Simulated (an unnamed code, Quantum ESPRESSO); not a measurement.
# Quantum ESPRESSO and the unnamed code on the carriers of LaSb (invented, zincblende type), part 4 of 5

Aim: do two plane-wave programs agree on the gap, masses and deformation potentials of LaSb (invented, zincblende type)?

Quantum ESPRESSO 7.5 and the unnamed code; DFT PBE, scalar-relativistic, plane waves, GBRV ultrasoft pseudopotentials (the session's first sound run).

So far, hole density-of-states mass at 300 K (m_e): step 5 (transport from the interpolated bands, Quantum ESPRESSO) 6.61. Also gap (eV): step 4 (effective masses, Quantum ESPRESSO) 1.31.

## 7. Zone-centre phonons and dielectric response, Quantum ESPRESSO

The response to fields and displacements at Γ gives ε∞, the Born charges and the optical modes.

This step: DFT PBE, scalar-relativistic, plane waves, GBRV ultrasoft pseudopotentials (Quantum ESPRESSO 7.5).

ph.in

```
phonons
 &inputph
    prefix='x',
    outdir='./tmp',
    fildyn='g.dyn',
    tr2_ph=1.0d-16,
    epsil=.true.,
 /
0.000000000 0.000000000 0.000000000
```

scf.in

```
 &control
    calculation='scf',
    prefix='x',
    outdir='./tmp',
    pseudo_dir='./pseudo',
    tprnfor=.true.,
    tstress=.true.,
 /
 &system
    ibrav=0,
    nat=2,
    ntyp=2,
    ecutwfc=40.0,
    ecutrho=240.0,
    occupations='fixed',
    nbnd=15,
 /
 &electrons
    conv_thr=1.0d-12,
    mixing_beta=0.7,
    electron_maxstep=100,
 /
ATOMIC_SPECIES
 La    138.9055  La.upf
 Sb    121.7600  Sb.upf
CELL_PARAMETERS angstrom
     0.000000000    3.639672518    3.639672518
     3.639672518    0.000000000    3.639672518
     3.639672518    3.639672518    0.000000000
ATOMIC_POSITIONS crystal
 La     0.000000000   0.000000000   0.000000000
 Sb     0.250000000   0.250000000   0.250000000
K_POINTS automatic
 6 6 6 0 0 0
```

Run with:

```bash
$ OMP_NUM_THREADS=1 mpirun -n 4 ph.x -nk 4 -in ph.in > ph.out
```

Numbers of over 12 decimals in the logs are rounded to 6 here.

Output:

```text
[banner, memory and clock lines left out]
Program PHONON v.7.5

     ./tmp/x.save/

     IMPORTANT: XC functional enforced from input :
     Exchange-correlation= PBE
                           (   1   4   3   4   0   0   0)
     Any further DFT definition will be discarded
     Please, verify this is what you really want

     G-vector sticks info

     Check: negative core charge=   -0.000004

     negative rho (up, down):  5.119E-02 0.000E+00
     Reading collected, re-writing distributed wavefunctions in ./tmp/

     Number and degeneracy of irreps per q-point
       N         xq(1)         xq(2)         xq(3)   N irreps
       1   0.000000000   0.000000000   0.000000000       2
        3   3

     Calculation of q =    0.0000000   0.0000000   0.0000000

     phonons

     bravais-lattice index     =            0
     lattice parameter (alat)  =       9.7269  a.u.
     unit-cell volume          =     650.7490 (a.u.)^3
     number of atoms/cell      =            2
     number of atomic types    =            2
     kinetic-energy cut-off    =      40.0000  Ry
     charge density cut-off    =     240.0000  Ry
     convergence threshold     =      1.0E-16
     beta                      =       0.7000
     number of iterations used =            4
     Exchange-correlation= PBE
                           (   1   4   3   4   0   0   0)

     celldm(1)=    9.72694  celldm(2)=    0.00000  celldm(3)=    0.00000
     celldm(4)=    0.00000  celldm(5)=    0.00000  celldm(6)=    0.00000

     crystal axes: (cart. coord. in units of alat)
               a(1) = (  0.0000  0.7071  0.7071 )
               a(2) = (  0.7071  0.0000  0.7071 )
               a(3) = (  0.7071  0.7071  0.0000 )

     reciprocal axes: (cart. coord. in units 2 pi/alat)
               b(1) = ( -0.7071  0.7071  0.7071 )
               b(2) = (  0.7071 -0.7071  0.7071 )
               b(3) = (  0.7071  0.7071 -0.7071 )

     Atoms inside the unit cell:

     Cartesian axes

     site n.  atom      mass           positions (alat units)
        1  La    138.9055   tau(    1) = (    0.00000    0.00000    0.00000  )
        2  Sb    121.7600   tau(    2) = (    0.35355    0.35355    0.35355  )

     Computing dynamical matrix for
                    q = (   0.0000000   0.0000000   0.0000000 )

     25 Sym.Ops. (with q -> -q+G )

     G cutoff =  575.1801  (  40821 G-vectors)     FFT grid: ( 48, 48, 48)
     G cutoff =  383.4534  (  22219 G-vectors)  smooth grid: ( 40, 40, 40)
     number of k points=    16
                       cart. coord. in units 2pi/alat
        k(    1) = (   0.0000000   0.0000000   0.0000000), wk =   0.0092593
        k(    2) = (   0.1178511   0.1178511  -0.1178511), wk =   0.0740741
        k(    3) = (   0.2357023   0.2357023  -0.2357023), wk =   0.0740741
        k(    4) = (  -0.3535534  -0.3535534   0.3535534), wk =   0.0370370
        k(    5) = (   0.2357023   0.0000000  -0.0000000), wk =   0.0555556
        k(    6) = (   0.3535534   0.1178511  -0.1178511), wk =   0.2222222
        k(    7) = (  -0.2357023  -0.4714045   0.4714045), wk =   0.2222222
        k(    8) = (  -0.1178511  -0.3535534   0.3535534), wk =   0.2222222
        k(    9) = (   0.0000000  -0.2357023   0.2357023), wk =   0.1111111
        k(   10) = (   0.4714045   0.0000000  -0.0000000), wk =   0.0555556
        k(   11) = (  -0.1178511  -0.5892557   0.5892557), wk =   0.2222222
        k(   12) = (  -0.0000000  -0.4714045   0.4714045), wk =   0.1111111
        k(   13) = (  -0.7071068   0.0000000   0.0000000), wk =   0.0277778
        k(   14) = (  -0.2357023  -0.4714045   0.7071068), wk =   0.2222222
        k(   15) = (  -0.1178511  -0.3535534   0.5892557), wk =   0.2222222
        k(   16) = (  -0.7071068   0.2357023   0.0000000), wk =   0.1111111

     PseudoPot. # 1 for La read from file:
     ./pseudo/La.upf
     Pseudo is Ultrasoft + core correction, Zval = 11.0
     Using radial grid of  995 points,  8 beta functions with:
                l(1) =   0
                l(2) =   0
                l(3) =   1
                l(4) =   1
                l(5) =   2
                l(6) =   2
                l(7) =   3
                l(8) =   3
     Q(r) pseudized with  8 coefficients,  rinner =    1.700   1.700   1.700
                                                       1.700   1.700   1.700
                                                       1.700

     PseudoPot. # 2 for Sb read from file:
     ./pseudo/Sb.upf
     Pseudo is Ultrasoft + core correction, Zval = 15.0
     Using radial grid of  891 points,  6 beta functions with:
                l(1) =   0
                l(2) =   0
                l(3) =   1
                l(4) =   1
                l(5) =   2
                l(6) =   2
     Q(r) pseudized with  8 coefficients,  rinner =    1.350   1.350   1.350
                                                       1.350   1.350

     Mode symmetry, T_d (-43m)  point group:

     Electric field:
     Dielectric constant
     Born effective charges as d Force / d E

     Atomic displacements:
     There are    2 irreducible representations

     Representation     1      3 modes -  To be done

     Representation     2      3 modes -  To be done

     Alpha used in Ewald sum =   2.3000

     negative rho (up, down):  5.119E-02 0.000E+00

     Electric Fields Calculation

      thresh= 1.000E-02 alpha_mix =  0.700 |ddv_scf|^2 =  6.737E-07

      thresh= 8.208E-05 alpha_mix =  0.700 |ddv_scf|^2 =  1.736E-07

      thresh= 4.166E-05 alpha_mix =  0.700 |ddv_scf|^2 =  2.496E-09

      thresh= 4.996E-06 alpha_mix =  0.700 |ddv_scf|^2 =  4.353E-10

      thresh= 2.086E-06 alpha_mix =  0.700 |ddv_scf|^2 =  6.786E-12

      thresh= 2.605E-07 alpha_mix =  0.700 |ddv_scf|^2 =  9.424E-14

      thresh= 3.070E-08 alpha_mix =  0.700 |ddv_scf|^2 =  3.289E-15

      thresh= 5.735E-09 alpha_mix =  0.700 |ddv_scf|^2 =  1.257E-16

      thresh= 1.121E-09 alpha_mix =  0.700 |ddv_scf|^2 =  3.605E-18

     End of electric fields calculation

          Dielectric constant in cartesian axis

          (       8.255571530      -0.000000000      -0.000000000 )
          (      -0.000000000       8.255571530       0.000000000 )
          (      -0.000000000       0.000000000       8.255571530 )

          Effective charges (d Force / dE) in cartesian axis without acoustic sum rule applied (asr)

           atom    1  La    Mean Z*:        3.03633
      Ex  (        3.03633        0.00000        0.00000 )
      Ey  (       -0.00000        3.03633        0.00000 )
      Ez  (       -0.00000        0.00000        3.03633 )
           atom    2  Sb    Mean Z*:       -3.03423
      Ex  (       -3.03423        0.00000        0.00000 )
      Ey  (        0.00000       -3.03423       -0.00000 )
      Ez  (        0.00000       -0.00000       -3.03423 )

          Effective charges Sum: Mean:        0.00209
              0.00209        0.00000        0.00000
              0.00000        0.00209       -0.00000
              0.00000        0.00000        0.00209

          Effective charges (d Force / dE) in cartesian axis with asr applied:
           atom    1  La    Mean Z*:        3.03528
      E*x (        3.03528       -0.00000        0.00000 )
      E*y (       -0.00000        3.03528        0.00000 )
      E*z (       -0.00000        0.00000        3.03528 )
           atom    2  Sb    Mean Z*:       -3.03528
      E*x (       -3.03528        0.00000       -0.00000 )
      E*y (        0.00000       -3.03528       -0.00000 )
      E*z (        0.00000       -0.00000       -3.03528 )

     Representation #   1 modes #   1   2   3

     Self-consistent Calculation

      thresh= 1.000E-02 alpha_mix =  0.700 |ddv_scf|^2 =  1.746E-06

      thresh= 1.322E-04 alpha_mix =  0.700 |ddv_scf|^2 =  5.988E-07

      thresh= 7.738E-05 alpha_mix =  0.700 |ddv_scf|^2 =  1.831E-09

      thresh= 4.279E-06 alpha_mix =  0.700 |ddv_scf|^2 =  1.962E-10

      thresh= 1.401E-06 alpha_mix =  0.700 |ddv_scf|^2 =  4.091E-12

      thresh= 2.023E-07 alpha_mix =  0.700 |ddv_scf|^2 =  1.158E-13

      thresh= 3.403E-08 alpha_mix =  0.700 |ddv_scf|^2 =  1.810E-15

      thresh= 4.254E-09 alpha_mix =  0.700 |ddv_scf|^2 =  6.702E-17

     End of self-consistent calculation

     Convergence has been achieved

     Representation #   2 modes #   4   5   6

     Self-consistent Calculation

      thresh= 1.000E-02 alpha_mix =  0.700 |ddv_scf|^2 =  2.755E-07

      thresh= 5.249E-05 alpha_mix =  0.700 |ddv_scf|^2 =  8.379E-08

      thresh= 2.895E-05 alpha_mix =  0.700 |ddv_scf|^2 =  6.073E-10

      thresh= 2.464E-06 alpha_mix =  0.700 |ddv_scf|^2 =  8.153E-11

      thresh= 9.029E-07 alpha_mix =  0.700 |ddv_scf|^2 =  4.811E-13

      thresh= 6.936E-08 alpha_mix =  0.700 |ddv_scf|^2 =  3.698E-15

      thresh= 6.081E-09 alpha_mix =  0.700 |ddv_scf|^2 =  1.001E-16

      thresh= 1.001E-09 alpha_mix =  0.700 |ddv_scf|^2 =  4.486E-18

     End of self-consistent calculation

     Convergence has been achieved

     Number of q in the star =    1
     List of q in the star:
          1   0.000000000   0.000000000   0.000000000

          Dielectric constant in cartesian axis

          (       8.255571530      -0.000000000      -0.000000000 )
          (      -0.000000000       8.255571530       0.000000000 )
          (      -0.000000000       0.000000000       8.255571530 )

          Effective charges (d Force / dE) in cartesian axis without acoustic sum rule applied (asr)

           atom    1  La    Mean Z*:        3.03633
      Ex  (        3.03633        0.00000        0.00000 )
      Ey  (       -0.00000        3.03633        0.00000 )
      Ez  (       -0.00000        0.00000        3.03633 )
           atom    2  Sb    Mean Z*:       -3.03423
      Ex  (       -3.03423        0.00000        0.00000 )
      Ey  (        0.00000       -3.03423       -0.00000 )
      Ez  (        0.00000       -0.00000       -3.03423 )

          Effective charges Sum: Mean:        0.00209
              0.00209        0.00000        0.00000
              0.00000        0.00209       -0.00000
              0.00000        0.00000        0.00209

          Effective charges (d Force / dE) in cartesian axis with asr applied:
           atom    1  La    Mean Z*:        3.03528
      E*x (        3.03528       -0.00000        0.00000 )
      E*y (       -0.00000        3.03528        0.00000 )
      E*z (       -0.00000        0.00000        3.03528 )
           atom    2  Sb    Mean Z*:       -3.03528
      E*x (       -3.03528        0.00000       -0.00000 )
      E*y (        0.00000       -3.03528       -0.00000 )
      E*z (        0.00000       -0.00000       -3.03528 )

     Diagonalizing the dynamical matrix

     q = (    0.000000000   0.000000000   0.000000000 )

 **************************************************************************
     freq (    1) =      -0.141108 [THz] =      -4.706840 [cm-1]
     freq (    2) =      -0.141108 [THz] =      -4.706840 [cm-1]
     freq (    3) =      -0.141108 [THz] =      -4.706840 [cm-1]
     freq (    4) =       3.987354 [THz] =     133.003801 [cm-1]
     freq (    5) =       3.987354 [THz] =     133.003801 [cm-1]
     freq (    6) =       3.987354 [THz] =     133.003801 [cm-1]
 **************************************************************************

     Mode symmetry, T_d (-43m)  point group:

     freq (   1-   3) =         -4.7  [cm-1]   --> T_2  G_15 P_4   I+R
     freq (   4-   6) =        133.0  [cm-1]   --> T_2  G_15 P_4   I+R
```

This step gave:

- Γ frequencies: -4.71, -4.71, -4.71, 133, 133, 133 cm⁻¹ (negative: imaginary), no sum rule, no LO-TO term
- Γ symmetry: T_2 G_15 P_4 I+R, T_2 G_15 P_4 I+R, T_2 G_15 P_4 I+R, T_2 G_15 P_4 I+R, T_2 G_15 P_4 I+R, T_2 G_15 P_4 I+R

ε∞:

```
8.26 0.00 0.00
0.00 8.26 0.00
0.00 0.00 8.26
```

Born charge (rows field, columns displacement), before the sum rule (e), principal values of the symmetric part by kind of site:

```
atom  atoms with these values    low  middle   high   mean
 La1                        1   3.04    3.04   3.04   3.04
 Sb2                        1  -3.03   -3.03  -3.03  -3.03
```

In full for La1:

```
3.04 0.00 0.00
0.00 3.04 0.00
0.00 0.00 3.04
```

Normalised displacements of the dynamical-matrix file; no sum rule. Modes at Γ, with each element's share of the kinetic energy:

```
mode  frequency (cm⁻¹)          symmetry  La %  Sb %
   1              -4.7  T_2 G_15 P_4 I+R    53    47
   2              -4.7  T_2 G_15 P_4 I+R    53    47
   3              -4.7  T_2 G_15 P_4 I+R    53    47
   4             133.0  T_2 G_15 P_4 I+R    47    53
   5             133.0  T_2 G_15 P_4 I+R    47    53
   6             133.0  T_2 G_15 P_4 I+R    47    53
```

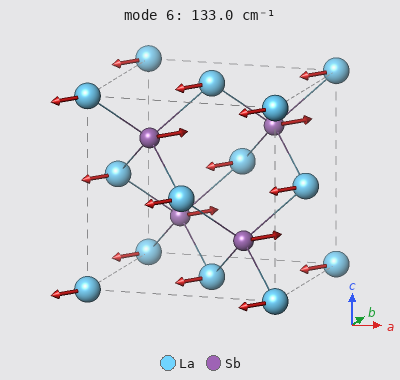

Displacement patterns of mode 6 at Γ; arrows are exaggerated. Bonds to atoms that aren't drawn are left out. Some periodic images of atoms are drawn too.

## 8. Modes, infrared intensities and the static constant, Quantum ESPRESSO

The dynamical matrix is diagonalised with the sum rule, and the modes' dipoles give the ionic part of the static constant.

dynmat.in

```
 &input
    fildyn='g.dyn',
    asr='simple',
    fileig='dynmat.eig',
    lperm=.true.,
 /
```

Run with:

```bash
$ dynmat.x -in dynmat.in > dynmat.out
```

Output:

```text
[banner, memory and clock lines left out]
Program DYNMAT v.7.5

     Reading Dynamical Matrix from file g.dyn
     ...Force constants read
     ...epsilon and Z* read
     A direction for q was not specified:TO-LO splitting will be absent

     Polarizability (A^3 units)
     multiply by 0.292524 for Clausius-Mossotti correction
        55.677367   -0.000000   -0.000000
        -0.000000   55.677367    0.000000
        -0.000000    0.000000   55.677367

     IR activities are in (D/A)^2/amu units

# mode   [cm-1]    [THz]      IR
    1     -0.00   -0.0000    0.0000
    2     -0.00   -0.0000    0.0000
    3     -0.00   -0.0000    0.0000
    4    133.10    3.9902    3.2759
    5    133.10    3.9902    3.2759
    6    133.10    3.9902    3.2759

Electronic dielectric permittivity tensor (relative, adimensional)
         8.255572   -0.000000   -0.000000
        -0.000000    8.255572    0.000000
        -0.000000    0.000000    8.255572

 ... with zone-center polar mode contributions
        12.345567    0.000000    0.000000
         0.000000   12.345567    0.000000
         0.000000    0.000000   12.345567
```

This step gave:

```
frequencies : 0, 0, 0, 133.1, 133.1, 133.1 cm⁻¹
```

Unit eigenvectors of the mass-weighted matrix after the sum rule; no LO-TO term. The modes at Γ (shares of kinetic energy by element, %):

```
mode  frequency (cm⁻¹)          symmetry  La %  Sb %
   1               0.0  T_2 G_15 P_4 I+R    53    47
   2               0.0  T_2 G_15 P_4 I+R    53    47
   3               0.0  T_2 G_15 P_4 I+R    53    47
   4             133.1  T_2 G_15 P_4 I+R    47    53
   5             133.1  T_2 G_15 P_4 I+R    47    53
   6             133.1  T_2 G_15 P_4 I+R    47    53
```

Each mode apart, no LO-TO term. Infrared lines, with heights relative to the strongest:

```
position (cm⁻¹)  lines merged             label  IR intensity, relative
            133             3  T_2 G_15 P_4 I+R                     100
```

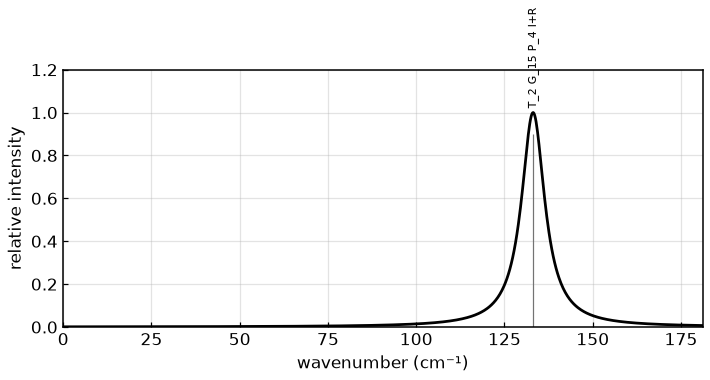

The infrared spectrum, broadened with Lorentzians of width 8 cm⁻¹; bars mark the lines.

ε₀ (ions relaxed, fixed cell):

```
12.35  0.00  0.00
 0.00 12.35  0.00
 0.00  0.00 12.35
```

## 9. Bands over the whole zone, the unnamed code

This step: DFT PBE, scalar-relativistic, plane waves, PAW; PAW set soft_1 (unnamed code).

input.yaml

```yaml
crystal:
  lattice:
    - [0.0, 3.639672518, 3.639672518]
    - [3.639672518, 0.0, 3.639672518]
    - [3.639672518, 3.639672518, 0.0]
  atoms:
    - { symbol: La, position: [0.0, 0.0, 0.0] }
    - { symbol: Sb, position: [0.25, 0.25, 0.25] }
kpoints:
  mp_grid: { grid: [6, 6, 6] }
  band_path:
    path:
      - [[0.0, 0.0, 0.0], [-0.5, -0.5, 0.0], [-0.375, -0.375, 0.25]]
      - [[-0.375, 0.0, 0.375], [0.0, 0.0, 0.0], [0.0, 0.0, 0.5], [-0.5, -0.25, 0.25], [-0.5, -0.5, 0.0]]
    npoints: 8
hamiltonian:
  xc: pbe
  pseudopotentials: { kind: paw, paw: { folder: soft_1 } }
scf:
  occupations: { method: gaussian, width: 0.01 }
  n_extra_bands: 8
output:
  eigenvalues: true
  boltztrap: { nscf_kmesh: [16, 16, 16] }
checkpoint:
  read: start.run
  write: ck
  compress: false
  write_wavefunctions: false
  write_every: 100000
```

Run with:

```bash
$ dft run input.yaml --threads 4 --pin off --max-ram 9216MiB --backend cpu --events-out ev --progress --plain --runs-dir out
```

Output:

```text
Warning: checkpoint.read: basis.xc_grid differs: saved 2, current 1 (points along each axis for each point of the dense box; where the key is left out runs that use forces, runs that use the stress, dielectric runs by a finite field, finite-displacement phonons, runs of phonons.displacement_patterns under a GGA or a meta-GGA, phonons by method: dfpt, dielectric runs by the response, runs on support functions, runs on [...]
[...]
--- Band table (eV; the first three rows and the last of 16) ---
  k-point 0: bands = [... 9 lower, -2.3480, 4.5341, 4.5341, 4.5341, 7.0355, 7.5699, 7.5699, 7.5699, ... 4 higher]
  k-point 1: bands = [... 9 lower, -2.2382, 4.3320, 4.6206, 4.6206, 7.2653, 7.5389, 7.5389, 7.5592, ... 4 higher]
  k-point 2: bands = [... 9 lower, -2.0222, 4.1963, 4.7760, 4.7760, 7.4050, 7.4910, 7.4910, 7.5348, ... 4 higher]
  k-point 15: bands = [... 9 lower, -1.7674, 4.1037, 4.9078, 5.4439, 6.7779, 7.4738, 7.5101, 7.5611, ... 4 higher]
[key lines of the parts left out:]
SCF converged after 3 iterations
Free energy (F): -12736.346216 eV
Fermi energy:    6.110940 eV
```

Wall time 4.2 s (4 threads); peak memory 0.5 GiB; 16 s of CPU time.

This step gave:

```
free energy                         : -12736.3462 eV
energy per atom                     : -6368.1731 eV
volume per atom                     : 48.22 Å³/atom
gap on the ground-state mesh        : 1.334 eV
direct gap on the ground-state mesh : 1.334 eV
```

The electronic bands at the labelled points (eV, zero at the Fermi level of the run; v1 is the highest filled band, c1 the lowest empty one):

```
    point     v3     v2     v1    c1    c2    c3    c4
        Γ  -1.58  -1.58  -1.58  0.93  1.46  1.46  1.46
        X  -2.34  -0.68  -0.68  0.72  1.35  1.41  1.46
        U  -2.00  -1.10  -0.87  0.70  1.38  1.40  1.45
jump to K  -2.00  -1.10  -0.87  0.70  1.38  1.40  1.45
        Γ  -1.58  -1.58  -1.58  0.93  1.46  1.46  1.46
        L  -1.86  -1.27  -1.27  1.30  1.37  1.38  1.38
        W  -1.67  -1.60  -0.66  0.65  1.37  1.40  1.45
        X  -2.34  -0.68  -0.68  0.72  1.35  1.41  1.46
```

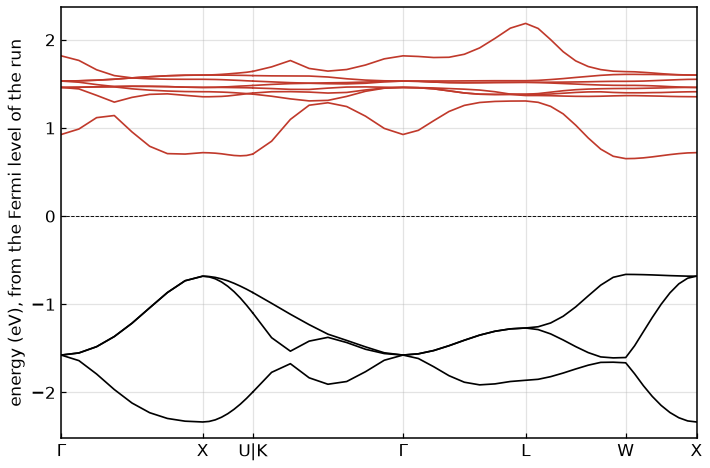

Electronic bands along the path; lines of filled and empty bands in two colours.

On this path the gap is direct, 1.31 eV, with the valence top at W and the conduction bottom at W.

[end of part 4 of 5]

[Launcher and loader lines and one remark on files are left out of these logs.]

[Logs are printed without paths, hosts, clocks, repeated set-up lines and the standing remarks that a program may print on its own settings, such as how far it seeks lower states.]

[Hosts, paths, dates, database ids (printed as entryN), source tags and the programs' standing remarks are cut or masked in the printed files.]
